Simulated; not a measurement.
CH₄Cl₂OSi (SMILES C[Si](O)(Cl)Cl)

```yaml
atoms:
  - { symbol: C, position_ang: [-1.2180, 0.3724, 0.0734] }
  - { symbol: Si, position_ang: [0.5146, -0.1541, -0.2367] }
  - { symbol: O, position_ang: [1.2405, -0.4222, 1.1934] }
  - { symbol: Cl, position_ang: [0.5699, -1.8563, -1.3804] }
  - { symbol: Cl, position_ang: [1.5401, 1.2808, -1.2845] }
  - { symbol: H, position_ang: [-1.7341, 0.5615, -0.8690] }
  - { symbol: H, position_ang: [-1.2280, 1.2869, 0.6701] }
  - { symbol: H, position_ang: [-1.7528, -0.4092, 0.6171] }
  - { symbol: H, position_ang: [2.1564, -0.7062, 1.1995] }
```

Geometry: PBE0-D4/def2-TZVP.

These are results of an electronic-structure code, RKS PBE0-D4/def2-TZVPP, not measurements.

**Predict the electron density and electron localisation function between the atoms.**

Si–O (1.63 Å): the density is about 1.2 e/Å³ at the midpoint; the ELF peaks at about 0.85 between the atoms: a polar covalent bond.
C–Si (1.84 Å): ρ is about 1 e/Å³ halfway; the ELF peaks at about 0.95 between the atoms; localised, covalent bonding.
O–H (0.96 Å): the density is about 3.8 e/Å³ at the midpoint; the ELF climbs to about 1 towards the hydrogen, as it does in any bond to H (a covalent bond by its length).
C–H (1.09 Å): ρ is about 2 e/Å³ halfway; the ELF climbs to about 1 towards the hydrogen: an ordinary covalent bond to hydrogen.

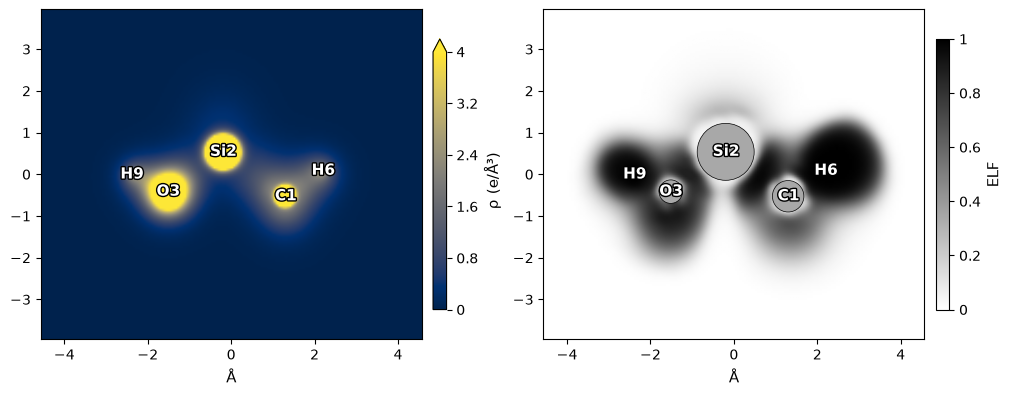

Computed electron density and electron localisation function on the plane of atoms Si2, O3 and H9, in this order. Grey discs cover the atomic cores in the ELF map. 

Cost: the PBE0-D4/def2-TZVPP single point behind this (9 atoms in its input) took 3.4 s (wall time) on 4 threads of Arm Neoverse V1. The command was `dft run in.yaml --threads 4 --pin off --events-out ev --progress --plain --max-ram 10444MiB`. The host was shared with other jobs. The program was a development build.
